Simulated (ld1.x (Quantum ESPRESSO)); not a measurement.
Cu: pseudopotential generation

Copper (Cu, Z = 29), core [Ar], reference valence 3d10 4s1 4p0, valence charge 11. Level asked for: PAW potential, PBE, scalar-relativistic, made with ld1.x (Quantum ESPRESSO) 7.5.

**Input file**
```
 &input
   title='Cu', zed=29., rel=1, dft='PBE', iswitch=3,
   config='[Ar] 3d10 4s1 4p0 4f-2',
   nld=4, rlderiv=4.05, eminld=-2.0, emaxld=5.0, deld=0.02
 /
 &inputp
   pseudotype=3, lpaw=.true., tm=.true., lloc=-1, rcloc=3.55,
   nlcc=.true., rcore=0.55,
   which_augfun='PSQ', rmatch_augfun=0.70,
   file_pseudopw='Cu.UPF', file_wfcaegen='ae.wfc', file_wfcncgen='nc.wfc', file_beta='beta', file_chi='chi', file_wfcusgen='us.wfc'
 /
8
4S  1  0   1.00   0.00  1.90  2.00  0.0
4S  1  0   0.00   0.05  1.90  2.00  0.0
4P  2  1   0.00   0.00  3.55  3.75  0.0
4P  2  1   0.00   0.55  3.55  3.75  0.0
3D  3  2  10.00   0.00  0.85  1.05  0.0
3D  3  2   0.00   0.35  0.85  1.05  0.0
4F  4  3  -2.00   0.20  2.25  3.10  0.0
4F  4  3  -2.00   2.45  2.25  3.10  0.0
 &test
   configts(1)='3d10 4s1 4p0'
 /
```

Launched with:
```bash
ld1.x < Cu.in > Cu.out
```

**Log**
```
     Program LD1 v.7.5
     --------------------------- All-electron run ----------------------------

     Cu
     scalar relativistic calculation

     atomic number is 29.00
     dft =PBE   lsd =0 sic =0 latt =0  beta=0.20 tr2=1.0E-14
     Exchange-correlation= PBE
                           (   1   4   3   4   0   0   0)
     mesh =1199 r(mesh) = 100.25372 a.u. xmin = -7.00 dx = 0.01250
     1 Ry =  13.60569312 eV, c = 137.03599908

     n l     nl                  e(Ry)          e(Ha)          e(eV)
     1 0     1S 1( 2.00)      -650.5489      -325.2745     -8851.1694
     2 0     2S 1( 2.00)       -78.0904       -39.0452     -1062.4738
     2 1     2P 1( 6.00)       -67.3965       -33.6983      -916.9763
     3 0     3S 1( 2.00)        -8.4305        -4.2153      -114.7030
     3 1     3P 1( 6.00)        -5.3024        -2.6512       -72.1430
     3 2     3D 1(10.00)        -0.3703        -0.1851        -5.0378
     4 0     4S 1( 1.00)        -0.3388        -0.1694        -4.6093
     4 1     4P 1( 0.00)        -0.0512        -0.0256        -0.6967

     final scf error:  5.3E-15 reached in  32 iterations

     Etot =   -3309.701531 Ry,   -1654.850765 Ha,  -45030.783357 eV

     Ekin =    3358.932341 Ry,    1679.466170 Ha,   45700.602648 eV
     Encl =   -7969.314771 Ry,   -3984.657386 Ha, -108428.051175 eV
     Eh   =    1435.751702 Ry,     717.875851 Ha,   19534.397054 eV
     Exc  =    -135.070802 Ry,     -67.535401 Ha,   -1837.731883 eV

     normalization and overlap integrals

     s(1S/1S) =  1.000000  <r> =   0.0521  <r2> =    0.0037  r(max) =   0.0341
     s(2S/2S) =  1.000000  <r> =   0.2352  <r2> =    0.0653  r(max) =   0.1960
     s(2P/2P) =  1.000000  <r> =   0.2064  <r2> =    0.0523  r(max) =   0.1585
     s(3S/3S) =  1.000000  <r> =   0.7119  <r2> =    0.5863  r(max) =   0.6112
     s(3P/3P) =  1.000000  <r> =   0.7494  <r2> =    0.6650  r(max) =   0.6189
     s(3D/3D) =  1.000000  <r> =   1.0474  <r2> =    1.5756  r(max) =   0.6036
     s(4S/4S) =  1.000000  <r> =   2.9362  <r2> =   10.2155  r(max) =   2.2710
     s(4P/4P) =  1.000000  <r> =   5.1791  <r2> =   33.4210  r(max) =   3.6517

     ------------------------ End of All-electron run ------------------------

     --------------------- Generating PAW atomic setup --------------------

      Generating local potential from pseudized AE potential:
      Matching radius rcloc =   3.5500

      Local pseudo, rcloc= 3.517 Estimated cut-off energy=     1.97 Ry

      Computing core charge for nlcc:

       r > 0.55 : true rho core
       r < 0.55 : rho core = a sin(br)/r    a=  24.23  b=   3.37

      Integrated core pseudo-charge :   9.10
      Wfc-us  4S rcutus= 1.979  Estimated cut-off energy=    10.92 Ry
      Wfc-us  4S rcutus= 1.979  Estimated cut-off energy=    11.43 Ry
      Wfc-us  4P rcutus= 3.791  Estimated cut-off energy=     5.22 Ry
      Wfc-us  4P rcutus= 3.791  Estimated cut-off energy=     7.87 Ry
      Wfc-us  3D rcutus= 1.059  Estimated cut-off energy=   101.97 Ry
      Wfc-us  3D rcutus= 1.059  Estimated cut-off energy=   105.75 Ry
      Wfc-us  4F rcutus= 3.104  Estimated cut-off energy=    14.33 Ry
      Wfc-us  4F rcutus= 3.104  Estimated cut-off energy=    16.99 Ry

     Required augmentation: PSQ   radius:    0.700000

 %%%%%%%%%%%%%%%%%%%%%%%%%%%%%%%%%%%%%%%%%%%%%%%%%%%%%%%%%%%%%%%%%%%%%%%%%%%%%%
     Error in routine find_q (1):
     too many iterations
 %%%%%%%%%%%%%%%%%%%%%%%%%%%%%%%%%%%%%%%%%%%%%%%%%%%%%%%%%%%%%%%%%%%%%%%%%%%%%%

     stopping ...
```

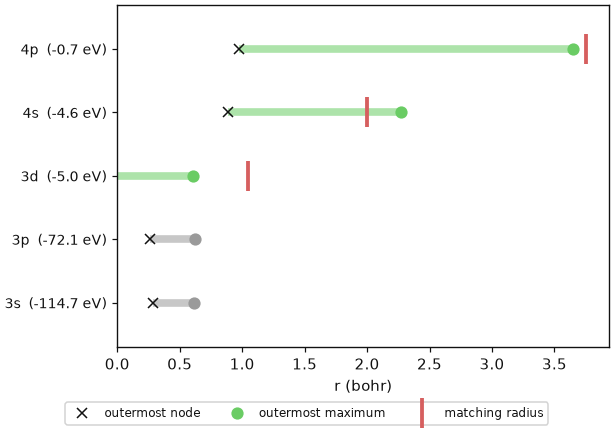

**Figure 1.** Outer shells of the all-electron reference atom: each bar runs from the outermost node (or the nucleus) to the outermost maximum of u(r); the tick is the radius chosen for the pseudo-wave. Shells without a tick have no pseudo-wave of their own. Levels, nodes and maxima are from ld1.x, scalar-relativistic.

- Radii against the shells: 3d: 1.05 bohr, outside the maximum; 4s: 2.00 bohr, between node and maximum; 4p: 3.75 bohr, outside the maximum.

**What the run reported**

| quantity | value |
| --- | --- |
| outcome | ended with an error |
| hardware | 1 CPU thread, shared host |

**Diagnosis**

The generator stopped with the message “find_q: too many iterations”. In words: no Bessel wave vectors were found that match the logarithmic derivative at the chosen radius.

The run behind this lasted 0.22 s of wall time on one thread (processor not recorded).
